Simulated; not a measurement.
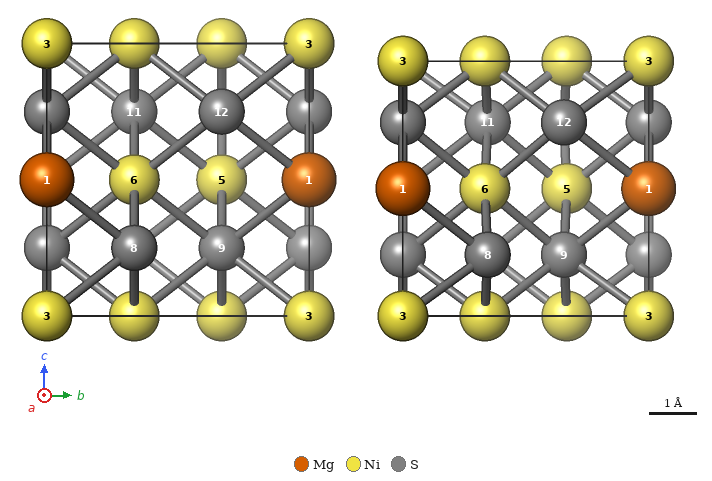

Two geometries of a crystal of MgNi₅S₆ (a generated structure, set up in P-31m) (coarse preliminary run), drawn at one scale. One is the start of a relaxation, the other its converged end. Style: ball-and-stick. Shown: the cell of the calculation, along the a axis.

The calculation used an electronic-structure code, DFT PBE, scalar-relativistic, plane waves, PAW. (plane-wave cutoff 420 eV; k-point mesh 3 × 3 × 4; occupations gaussian; smearing width 0.1 eV; collinear spin; cell and atoms relaxed; force threshold 0.04 eV/Å; at most 70 steps)

Question: Which of the two is the end point?

Answer: The right one is the relaxed one. The largest moves relative to the cell, 0.087 Å, are those of S atoms. Ni and Mg stay in place. Cell: a = b 6.447 → 6.044 Å (−6.2 %), c 5.803 → 5.428 Å (−6.5 %). Volume −17.8 %. Some distances before and after: Ni–S 2.593 → 2.372 Å, Ni–S 2.593 → 2.431 Å, Ni–S 2.593 → 2.459 Å, Mg–S 2.593 → 2.516 Å. Bond angles that change, for instance: S–Ni–S 88.3° → 92.3°, Ni–S–Ni 91.7° → 94.7°, S–Ni–S 88.3° → 85.3°. The space group stays P-31m (No. 162). After 3 accepted moves (4 points after the start) the energy has fallen by 1.986 eV per cell of the calculation. The largest force component goes from 0.55 to 0.0041 eV/Å. Pressure: −12.79 GPa at the start and −0.08 GPa at the end. At 1 point the geometry stayed and the basis and grid were re-selected for the new cell (energy shift of 9.9 meV per cell of the calculation at most each time). The program noted that the starting moments weren't kept. The run may lie on a higher electronic state than the lowest, so the end point isn't shown to be the ground-state structure.

Timing: the PBE cell relaxation behind this (12 atoms in its input) needed 5.3 min (wall time) on 4 threads of Intel Xeon at 2.5 GHz (Skylake/Cascade Lake), with a peak memory of 1.5 GiB. Command: `dft run input.yaml --threads 4 --pin off --max-ram 8192MiB --backend cpu --events-out ev --progress --plain --runs-dir out`. The host was shared, and the program was a development build.
